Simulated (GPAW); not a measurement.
## Fe K ELNES/XANES of FeNi (Cmmm) from DFT

Aim: the near-edge shape at the Fe K edge of FeNi (Cmmm), and what the core hole does to it.

Method: X-ray absorption from dipole matrix elements to empty bands, plane-wave PAW LDA, in GPAW 26.7.0.

## (1) The structure

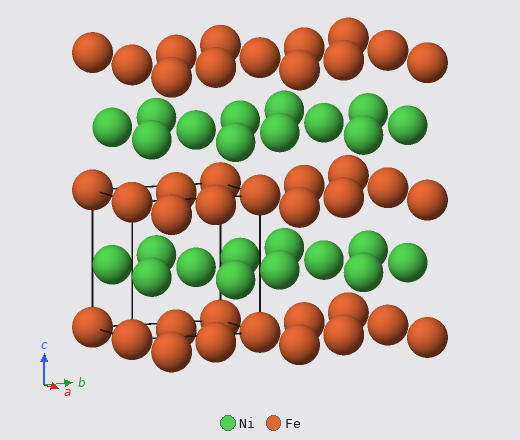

The cell as given, slightly off an axis (nickel green, iron orange). 2×2×2 cells are drawn. This picture shows the conventional cell, with its axes. Some periodic images of atoms are drawn too.

Structure file:

```cif
data_structure
_symmetry_space_group_name_H-M 'P 1'
_symmetry_Int_Tables_number 1
_cell_length_a 2.4476
_cell_length_b 2.4476
_cell_length_c 3.9493
_cell_angle_alpha 90.000
_cell_angle_beta 90.000
_cell_angle_gamma 108.094
_cell_volume 22.49
loop_
_atom_site_label
_atom_site_type_symbol
_atom_site_fract_x
_atom_site_fract_y
_atom_site_fract_z
_atom_site_occupancy
Ni1 Ni 0.50000 0.50000 0.50000 1
Fe2 Fe 0.00000 0.00000 0.00000 1
```

## (2) The field without a hole

The ground state comes first: it tells whether the system has a gap, which decides how the excited electron is treated.

scf.py

```python
import numpy as np
from ase import Atoms
from ase.parallel import parprint, paropen
from gpaw import GPAW, PW, FermiDirac, Mixer, MixerDif, setup_paths
from gpaw.test import gen
setup_paths.insert(0, '.')
gen('Fe', name='nch1s', xcname='LDA', corehole=(1, 0, 0), write_xml=True)
from gpaw.mpi import world
world.barrier()

atoms = Atoms('NiFe',
    cell=[[1.437016, -1.981312, 0],
     [1.437016, 1.981312, 0],
     [0, 0, 3.949288]],
    scaled_positions=[[0.5, 0.5, 0.5],
     [0, 0, 0]],
    magmoms=[2.0, 4.0],
    pbc=True)
atoms.calc = calc = GPAW(legacy_gpaw=True, mode=PW(430, force_complex_dtype=True), xc='LDA', setups={1: 'nch1s'},
    kpts={'size': (11, 11, 6), 'gamma': True}, occupations=FermiDirac(0.05),
    charge=0, mixer=MixerDif(0.05, 8, 50), maxiter=150,
    convergence={'density': 0.0001, 'eigenstates': 1e-6}, txt='scf.txt')
energy = atoms.get_potential_energy() + calc.get_reference_energy()
ef = calc.get_fermi_level()
out = dict(energy=energy, fermi=ef, forces=atoms.get_forces().tolist(), magmoms=atoms.get_magnetic_moments().tolist())
parprint(f'all-electron energy {energy:.4f} eV, Fermi level {ef:.4f} eV')
ev = np.array([[calc.get_eigenvalues(k, s) for k in range(len(calc.get_ibz_k_points()))] for s in range(calc.get_number_of_spins())])
out['homo'], out['lumo'], out['counts'] = ev[ev < ef].max(), ev[ev > ef].min(), sorted(set((ev < ef).sum((0, 2)).tolist()))
out['filled'] = (ev[:, 0] < ef).sum(1).tolist()
import json
with paropen('out.json', 'w') as f:
    json.dump(out, f)
```

The run is started by

```
> OMP_NUM_THREADS=1 mpirun -n 4 gpaw python scf.py
```

Numbers of over 12 decimals in the logs are rounded to 6 here.

The log of the run:

```text
Input parameters:
  convergence: {density: 0.0001,
                eigenstates: 1e-06}
  kpts: {gamma: True,
         size: (11, 11, 6)}
  maxiter: 150
  mixer: {backend: pulay,
          beta: 0.05,
          method: difference,
          nmaxold: 8,
          weight: 50}
  mode: {ecut: 430.0,
         force_complex_dtype: True,
         name: pw}
  occupations: {fixmagmom: False,
                name: fermi-dirac,
                width: 0.05}
  setups: {1: nch1s}

Initialize ...

[... PAW data sets ...]

Reference energy: -75858.535238  # eV

Spin-polarized calculation.
Initial magnetic moment: 6.000000

[... convergence settings ...]
Symmetries present (total): 8
  [... symmetry matrices ...]

726 k-points: 11 x 11 x 6 Monkhorst-Pack grid + [0.000000,0.000000,1/12]
144 k-points in the irreducible part of the Brillouin zone
       k-points in crystal coordinates                weights
   0:     0.00000000    0.00000000    0.00000000          1/726
   1:     0.00000000    0.00000000    0.16666667          2/726
   2:     0.00000000    0.00000000    0.33333333          2/726
   3:     0.00000000    0.00000000    0.50000000          1/726
   4:     0.09090909   -0.09090909    0.00000000          2/726
   5:     0.09090909   -0.09090909    0.16666667          4/726
   6:     0.09090909   -0.09090909    0.33333333          4/726
   7:     0.09090909   -0.09090909    0.50000000          2/726
   8:     0.09090909    0.00000000    0.00000000          4/726
   9:     0.09090909    0.00000000    0.16666667          8/726
          ...
 143:     0.45454545    0.45454545    0.50000000          2/726

Wave functions: Plane wave expansion
  Cutoff energy: 430.000 eV
  Number of coefficients (min, max): 438, 467
  Pulay-stress correction: 0.000000 eV/Ang^3 (de/decut=0.000000)
  Using FFTW library
  Wavefunction extrapolation:
    Improved wavefunction reuse through dual PAW basis

Occupation numbers: Fermi-Dirac:
  width: 0.0500  # eV

Eigensolver
   Davidson(niter=2)

Densities:
  Coarse grid: 12*12*20 grid
  Fine grid: 24*24*40 grid
  Total Charge: 0.000000

Density mixing:
  Method: difference
  Backend: pulay
  Linear mixing parameter: 0.05
  old densities: 8
  Width of damping distribution: 1.1
  Damping of long wavelength oscillations: 50

[... Hamiltonian set-up ...]
Number of atoms: 2
Number of atomic orbitals: 21
Number of bands in calculation: 21
Number of valence electrons: 24
Bands to converge: occupied

... initialized

Initializing position-dependent things.

Density initialized from atomic densities
Creating initial wave functions:
  21 bands from LCAO basis set

          Ni

       Fe

Atomic positions and initial magnetic moments

Positions:
   0 Ni     1.437016    0.000000    1.974644    ( 0.0000,  0.0000,  2.0000)
   1 Fe     0.000000    0.000000    0.000000    ( 0.0000,  0.0000,  4.0000)

Unit cell:
           periodic     x           y           z      points  spacing
  1. axis:    yes    1.437016   -1.981312    0.000000    12     0.1939
  2. axis:    yes    1.437016    1.981312    0.000000    12     0.1939
  3. axis:    yes    0.000000    0.000000    3.949288    20     0.1975

  Lengths:   2.447573   2.447573   3.949288
  Angles:   90.000000  90.000000 108.094368

Effective grid spacing dv^(1/3) = 0.1984

iter:   1   -17.686782                   +6.0072
iter:   2   -18.109088   -0.74  -1.76    +4.4352
iter:   3   -18.248226   -1.46  -1.78    +3.2328
iter:   4   -18.258510   -2.14  -1.85    +3.2461
iter:   5   -18.494755   -1.70  -1.90    +3.2498
iter:   6   -18.440742   -2.35  -1.87    +3.2493
iter:   7   -18.313235   -2.82  -2.14    +3.2143
iter:   8   -18.311263   -3.97  -2.43    +3.2376
iter:   9   -18.303025c  -3.95  -2.46    +3.2413
iter:  10   -18.299515c  -3.38  -2.73    +3.2265
iter:  11   -18.294988c  -4.76  -2.99    +3.2388
iter:  12   -18.299956c  -3.49  -3.41    +3.1650
iter:  13   -18.299570c  -4.25  -2.78    +3.1881
iter:  14   -18.299243c  -4.57  -3.53    +3.2034
iter:  15   -18.299790c  -5.20  -3.91    +3.1952
[...]
iter:  17   -18.299923c  -6.61c -3.27    +3.1891
[...]
iter:  23   -18.300737c  -5.19  -2.84    +3.1873
iter:  24   -18.299699c  -4.87  -3.04    +3.1873
iter:  25   -18.299535c  -5.32  -3.54    +3.1884
iter:  26   -18.299531c  -6.47c -4.45c   +3.1883

Converged after 26 iterations.

Dipole moment: (0.000000, 0.000000, -0.000000) |e|*Ang

Total magnetic moment: (0.000000, 0.000000, 3.188343)
Local magnetic moments:
   0 Ni ( 0.000000,  0.000000,  0.657780)
   1 Fe ( 0.000000,  0.000000,  2.519467)

Energy contributions relative to reference atoms: (reference = -75858.535238)

Kinetic:        +11.611834
Potential:       -8.652050
External:        +0.000000
XC:             -21.457566
Entropy (-ST):   -0.016494
Local:           +0.206499
SIC:             +0.000000
--------------------------
Free energy:    -18.307778
Extrapolated:   -18.299531

Spin contamination: 0.077143 electrons
Showing only first 2 kpts
                      Up                     Down
 Kpt  Band  Eigenvalues  Occupancy  Eigenvalues  Occupancy
  0    10      7.78961    1.00000      8.73130    0.98745
  0    11      7.85852    1.00000      9.32816    0.00051
  0    12      7.88514    1.00000     10.32326    0.00000
  0    13      8.84783    0.88442     10.45058    0.00000

  1    10      7.72118    1.00000      8.44909    0.99996
  1    11      7.75334    1.00000      8.94409    0.52742
  1    12      7.85840    1.00000     10.28556    0.00000
  1    13      8.12529    1.00000     10.43530    0.00000

Fermi level: 8.94958

No gap
No difference between direct/indirect transitions

Forces in eV/Ang:
  0 Ni    0.00000    0.00000    0.00000
  1 Fe   -0.00000    0.00000    0.00000
Scalar-relativistic atomic LDA calculation for Fe (Iron, Z=26)
Core hole in 1s state (1s occupation: 2.0)
600 radial gridpoints.
|------------------------------------------------|
|------------------------------------------------|
[... the atom generator's iteration count ...]

Energy contributions:
-------------------------
Kinetic:    +1284.264080
XC:           -53.235167
Potential:  -2501.009771
-------------------------
Total:      -1269.980858

state      eigenvalue         ekin         rmax
-----------------------------------------------
1s^2.0 :  -256.537163   333.052433        0.038
2s^2.0 :   -30.049693    60.753742        0.223
2p^6.0 :   -25.651450    59.336601        0.180
3s^2.0 :    -3.435663    13.232265        0.701
3p^6.0 :    -2.202535    11.546501        0.712
3d^6.0 :    -0.284898     7.086297        0.707
4s^2.0 :    -0.201423     1.185406        2.391
4p^0.0 :    -0.052601     0.544936        3.296
-----------------------------------------------
(units: Bohr and Hartree)

Generating PAW setup
Kinetic energy of the core from tauc = 1248.722333
Cutoffs:
rc(s)=2.200
rc(p)=2.000
rc(d)=2.000
rc(vbar)=1.800
rc(comp)=2.000
rc(nct)=2.200

Kinetic energy of the core states: 1239.375486
Charge: 0.0
Core electrons: 18.0
Valence electrons: 8.0
Pseudo-core charge: 0.898909
Shape function alpha=2.500
Pseudo-electron charge 4.996357
state    eigenvalue         norm
--------------------------------
4s(2) :    -0.201423     1.027602
*s    :     0.798577
4p(0) :    -0.052601     0.991270
*p    :     0.947399
3d(6) :    -0.284898     0.340374
*d    :     0.715102
--------------------------------

Diagonalizing with gridspacing h=0.050

state   all-electron     PAW
-------------------------------
4s:      -0.201423    -0.201507
4p:      -0.052601    -0.052622
3d:      -0.284898    -0.285412
*f:                    0.070434
-------------------------------
all-electron energy -75876.8348 eV, Fermi level 8.9496 eV
```

The job ended after 16 s (4 MPI ranks of AMD EPYC 9R14 (Zen 4), shared host; peak memory 0.21 GiB; 62 s of CPU time).

The mesh shows no gap, so the system is treated as a metal and the core electron is put at the Fermi level (neutral cell).

Site moments (μB): 0.66, 2.52.

## (3) Spectrum without a core hole, Fe atom 2

This cheap baseline ignores the attraction of the hole: it shows the absorber's empty states as they are in the ground state. The data set with a hole of occupation 0 only carries the core orbital.

The absorber has 4 Ni at 2.44 Å, 4 Fe at 2.45 Å, 4 Ni at 2.80 Å and 2 Fe at 2.87 Å (cube and octahedron, as in bcc, site symmetry mmm).

xas.py

```python
import numpy as np
from ase import Atoms
from ase.parallel import parprint, paropen
from gpaw import GPAW, PW, FermiDirac, Mixer, MixerDif, setup_paths
from gpaw.test import gen
setup_paths.insert(0, '.')
gen('Fe', name='nch1s', xcname='LDA', corehole=(1, 0, 0), write_xml=True)
from gpaw.mpi import world
world.barrier()

atoms = Atoms('NiFe',
    cell=[[1.437016, -1.981312, 0],
     [1.437016, 1.981312, 0],
     [0, 0, 3.949288]],
    scaled_positions=[[0.5, 0.5, 0.5],
     [0, 0, 0]],
    magmoms=[2.0, 4.0],
    pbc=True)
atoms.calc = calc = GPAW(legacy_gpaw=True, mode=PW(430, force_complex_dtype=True), xc='LDA', setups={1: 'nch1s'},
    kpts={'size': (14, 14, 9), 'gamma': True}, occupations=FermiDirac(0.1),
    charge=0, mixer=MixerDif(0.05, 8, 50), maxiter=150,
    convergence={'density': 0.0001, 'eigenstates': 1e-6}, txt='scf.txt')
energy = atoms.get_potential_energy() + calc.get_reference_energy()
ef = calc.get_fermi_level()
out = dict(energy=energy, fermi=ef, forces=atoms.get_forces().tolist(), magmoms=atoms.get_magnetic_moments().tolist())
parprint(f'all-electron energy {energy:.4f} eV, Fermi level {ef:.4f} eV')
ev = np.array([[calc.get_eigenvalues(k, s) for k in range(len(calc.get_ibz_k_points()))] for s in range(calc.get_number_of_spins())])
out['homo'], out['lumo'], out['counts'] = ev[ev < ef].max(), ev[ev > ef].min(), sorted(set((ev < ef).sum((0, 2)).tolist()))
out['filled'] = (ev[:, 0] < ef).sum(1).tolist()

from ase.units import Ha
from gpaw.xas import dipole_matrix_elements
nb = int(calc.get_number_of_electrons() / 2) + 27
top = nb
nscf = calc.fixed_density(kpts={'size': (7, 7, 4), 'gamma': True},
    convergence={'eigenstates': 1.0}, txt='nscf.txt')
nscf.diagonalize_full_hamiltonian(nbands=nb)
cell = atoms.cell.array
ops = [cell.T @ U.T @ np.linalg.inv(cell.T) for U in nscf.wfs.kd.symmetry.op_scc]
E = np.arange(-25, 34, 0.1)
fwhm = np.interp(E, [4, 25], [1.25, 3.5])
Y, X, zero, highest = 0, 0, 1e9, 1e9
for spin in range(nscf.get_number_of_spins()):
    wfs = nscf.wfs
    mine = wfs.bd.get_slice()  # this rank's bands
    A = dipole_matrix_elements(wfs.setups[1])
    eps = np.zeros((wfs.kd.nibzkpts, nb))
    d = np.zeros((3, A.shape[1], wfs.kd.nibzkpts, nb), complex)
    for kpt in wfs.kpt_u:
        if kpt.s == spin and 1 in kpt.P_ani:
            eps[kpt.k, mine] = kpt.eps_n * Ha
            d[:, :, kpt.k, mine] = (kpt.weight * wfs.nspins / 2) ** 0.5 * np.inner(A, kpt.P_ani[1])
    world.sum(eps)
    world.sum(d)
    T = np.einsum('amkn,bmkn->abkn', d, d.conj()).real
    T = sum(np.einsum('ai,ijkn,bj->abkn', R, T, R) for R in ops) / len(ops)
    empty = eps > ef
    zero, highest = min(zero, eps[empty].min()), min(highest, eps[:, top - 1].min())
    lines = [(eps, T, empty)] if spin == 0 else lines + [(eps, T, empty)]
for eps, T, empty in lines:
    f = np.einsum('aakn->akn', T).reshape(3, -1)
    x = eps.ravel() - zero
    w = np.interp(x, E, fwhm) / 2.35482
    g = np.exp(-0.5 * ((E[:, None] - x) / w) ** 2) / (w * (2 * np.pi) ** 0.5)
    Y = Y + (f * empty.ravel()) @ g.T
    X = X + (f * ~empty.ravel()) @ g.T
out.update(E=E.round(2).tolist(), xas=Y.tolist(), xes=X.tolist(), zero=zero, valid=highest - zero, nk=len(eps), nb=nb)
for i in range(0, len(E), 10):
    parprint(f'{E[i]:7.2f}', *(f'{v:10.3e}' for v in Y[:, i]))
import json
with paropen('out.json', 'w') as f:
    json.dump(out, f)
```

The run is started by

```
> OMP_NUM_THREADS=1 mpirun -n 4 gpaw python xas.py
```

The log of the run:

```text
Input parameters:
  convergence: {density: 0.0001,
                eigenstates: 1e-06}
  kpts: {gamma: True,
         size: (14, 14, 9)}
  maxiter: 150
  mixer: {backend: pulay,
          beta: 0.05,
          method: difference,
          nmaxold: 8,
          weight: 50}
  mode: {ecut: 430.0,
         force_complex_dtype: True,
         name: pw}
  occupations: {fixmagmom: False,
                name: fermi-dirac,
[...]
4s:      -0.201423    -0.201507
4p:      -0.052601    -0.052622
3d:      -0.284898    -0.285412
*f:                    0.070434
-------------------------------
all-electron energy -75876.8295 eV, Fermi level 8.9592 eV
 -25.00 2.917e-254 2.860e-254 1.473e-254
 -24.00 1.700e-244 1.623e-244 8.620e-245
 -23.00 6.321e-235 5.880e-235 3.224e-235
 -22.00 1.499e-225 1.360e-225 7.704e-226
[...]
32.00  5.758e-07  5.393e-07  5.923e-07
  33.00  5.335e-07  4.530e-07  5.499e-07
[key lines of the parts left out:]
Converged after 29 iterations.
Dipole moment: (0.000000, -0.000000, 0.000000) |e|*Ang
Free energy:    -18.330729
Fermi level: 8.95922
```

It took 33 s on 4 MPI ranks; peak memory 0.27 GiB.

The Fe K spectrum, Fe atom 2, no core hole (energy from the lowest empty level; intensity scaled to a mean of 1 over the first 20 eV; polarised curves are means over the symmetry-equivalent atoms):

| E (eV) | isotropic | ε ∥ x | ε ∥ y | ε ∥ z |
| --- | --- | --- | --- | --- |
| -2.0 | 0.00 | 0.00 | 0.00 | 0.00 |
| -0.5 | 0.03 | 0.03 | 0.04 | 0.03 |
| 1.0 | 0.15 | 0.16 | 0.18 | 0.11 |
| 2.5 | 0.23 | 0.21 | 0.23 | 0.24 |
| 4.0 | 0.23 | 0.24 | 0.22 | 0.23 |
| 5.5 | 0.17 | 0.13 | 0.16 | 0.21 |
| 7.0 | 0.53 | 0.53 | 0.46 | 0.61 |
| 8.5 | 3.85 | 3.78 | 3.76 | 4.00 |
| 10.0 | 3.02 | 3.06 | 3.09 | 2.90 |
| 11.5 | 2.62 | 2.65 | 2.65 | 2.55 |
| 13.0 | 0.53 | 0.51 | 0.58 | 0.50 |
| 14.5 | 0.36 | 0.40 | 0.38 | 0.31 |
| 16.0 | 0.40 | 0.40 | 0.39 | 0.42 |
| 17.5 | 0.51 | 0.50 | 0.47 | 0.55 |
| 19.0 | 0.60 | 0.61 | 0.60 | 0.59 |
| 20.5 | 0.59 | 0.58 | 0.60 | 0.58 |
| 22.0 | 0.48 | 0.46 | 0.49 | 0.49 |
| 23.5 | 0.40 | 0.37 | 0.41 | 0.41 |
| 25.0 | 0.37 | 0.37 | 0.35 | 0.40 |
| 26.5 | 0.39 | 0.39 | 0.37 | 0.40 |
| 28.0 | 0.41 | 0.43 | 0.40 | 0.40 |
| 29.5 | 0.45 | 0.47 | 0.45 | 0.43 |
| 31.0 | 0.47 | 0.48 | 0.48 | 0.47 |

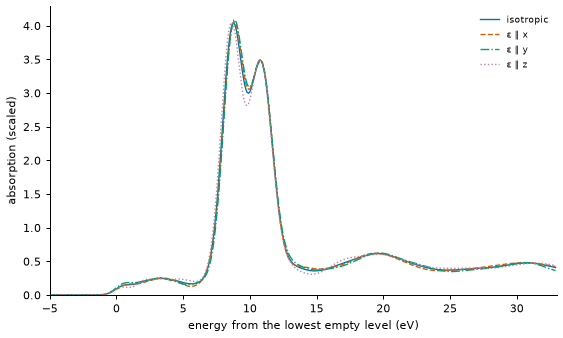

The Fe K edge, Fe atom 2, no core hole: main maxima at 8.8, 10.8 and 19.6 eV.

Main maxima below 30 eV (height): 3.3 eV (0.25), 8.8 eV (4.04), 10.8 eV (3.49) and 19.6 eV (0.62). A K edge sees empty p states. The first eV above the zero hold little dipole weight, as the lowest empty bands are of d character; the main edge, of 4p character, rises through 0.6 near 7 eV above the zero.

The same matrix elements for filled bands give the Fe K emission of Fe atom 2 (ground-state approximation; energy from the lowest empty level, largest value 1):

| E (eV) | emission |
| --- | --- |
| -24.0 | 0.00 |
| -22.5 | 0.00 |
| -21.0 | 0.00 |
| -19.5 | 0.00 |
| -18.0 | 0.00 |
| -16.5 | 0.00 |
| -15.0 | 0.00 |
| -13.5 | 0.00 |
| -12.0 | 0.00 |
| -10.5 | 0.00 |
| -9.0 | 0.01 |
| -7.5 | 0.07 |
| -6.0 | 0.24 |
| -4.5 | 0.54 |
| -3.0 | 0.97 |
| -1.5 | 0.70 |
| 0.0 | 0.26 |
| 1.5 | 0.00 |
| 3.0 | 0.00 |

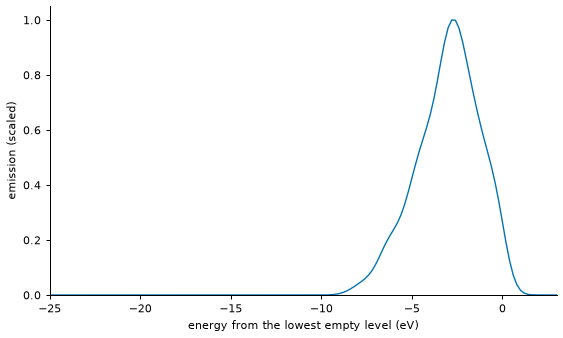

X-ray emission from the filled bands.

Emission maxima: -2.8 eV (1.00).

## (4) Supercell without a hole, the energy reference

The photon energy needs a difference of total energies, so the cell and mesh of the coming hole run are first run without a hole.

Edit scf.py of step 2 so:

```diff
@@ -10,12 +10,26 @@
 
-atoms = Atoms('NiFe',
-    cell=[[1.437016, -1.981312, 0],
-     [1.437016, 1.981312, 0],
-     [0, 0, 3.949288]],
-    scaled_positions=[[0.5, 0.5, 0.5],
-     [0, 0, 0]],
-    magmoms=[2.0, 4.0],
+atoms = Atoms('Ni8Fe8',
+    cell=[[-1.437016, -5.943936, 0],
+     [-4.311048, -1.981312, -3.949288],
+     [4.311048, 1.981312, -3.949288]],
+    scaled_positions=[[0.125, 0.5625, 0.9375],
+     [0.125, 0.0625, 0.4375],
+     [0.375, 0.1875, 0.3125],
+     [0.625, 0.8125, 0.6875],
+     [0.625, 0.3125, 0.1875],
+     [0.875, 0.9375, 0.5625],
+     [0.375, 0.6875, 0.8125],
+     [0.875, 0.4375, 0.0625],
+     [0, 0, 0],
+     [0, 0.5, 0.5],
+     [0.25, 0.625, 0.375],
+     [0.5, 0.25, 0.75],
+     [0.5, 0.75, 0.25],
+     [0.75, 0.375, 0.625],
+     [0.25, 0.125, 0.875],
+     [0.75, 0.875, 0.125]],
+    magmoms=[2.0, 2.0, 2.0, 2.0, 2.0, 2.0, 2.0, 2.0, 4.0, 4.0, 4.0, 4.0, 4.0, 4.0, 4.0, 4.0],
     pbc=True)
-atoms.calc = calc = GPAW(legacy_gpaw=True, mode=PW(430, force_complex_dtype=True), xc='LDA', setups={1: 'nch1s'},
-    kpts={'size': (11, 11, 6), 'gamma': True}, occupations=FermiDirac(0.05),
+atoms.calc = calc = GPAW(legacy_gpaw=True, mode=PW(430, force_complex_dtype=True), xc='LDA', setups={8: 'nch1s'},
+    kpts={'size': (4, 3, 3), 'gamma': True}, occupations=FermiDirac(0.1),
     charge=0, mixer=MixerDif(0.05, 8, 50), maxiter=150,
```

The run is started by

```
> OMP_NUM_THREADS=1 mpirun -n 4 gpaw python scf.py
```

The log of the run:

```text
Input parameters:
  convergence: {density: 0.0001,
                eigenstates: 1e-06}
  kpts: {gamma: True,
         size: (4, 3, 3)}
  maxiter: 150
  mixer: {backend: pulay,
          beta: 0.05,
          method: difference,
          nmaxold: 8,
          weight: 50}
  mode: {ecut: 430.0,
         force_complex_dtype: True,
         name: pw}
  occupations: {fixmagmom: False,
                name: fermi-dirac,
[...]
*s    :     0.798577
4p(0) :    -0.052601     0.991270
*p    :     0.947399
3d(6) :    -0.284898     0.340374
*d    :     0.715102
--------------------------------

Diagonalizing with gridspacing h=0.050

state   all-electron     PAW
-------------------------------
4s:      -0.201423    -0.201507
4p:      -0.052601    -0.052622
3d:      -0.284898    -0.285412
*f:                    0.070434
-------------------------------
all-electron energy -607014.6078 eV, Fermi level 8.9601 eV
[key lines of the parts left out:]
Converged after 20 iterations.
Dipole moment: (-0.000000, -0.000000, 0.000000) |e|*Ang
Free energy:   -146.619940
Fermi level: 8.96013
```

The job ended after 2 min (4 MPI ranks; peak memory 0.63 GiB).

Reference energy: -607014.608 eV with the cores included.

(Continued in part 2 of 3.)

[Banner, clock and machine lines of the logs are left out without a mark of their own.]

[Logs are printed without paths, hosts, clocks, repeated set-up lines and the standing remarks that a program may print on its own settings, such as how far it seeks lower states.]

[Hosts, paths, dates, database ids (printed as entryN), source tags and the programs' standing remarks are cut or masked in the printed files.]

[Lists of maxima count a maximum above −3 eV only where it reaches 4 % of the highest in the window and stands out from its surroundings by 2 % of it (1.5 % where it reaches 55 %); shoulders and weaker maxima are passed over, and of the rest the first, up to two pre-edge ones and the few strongest are named.]
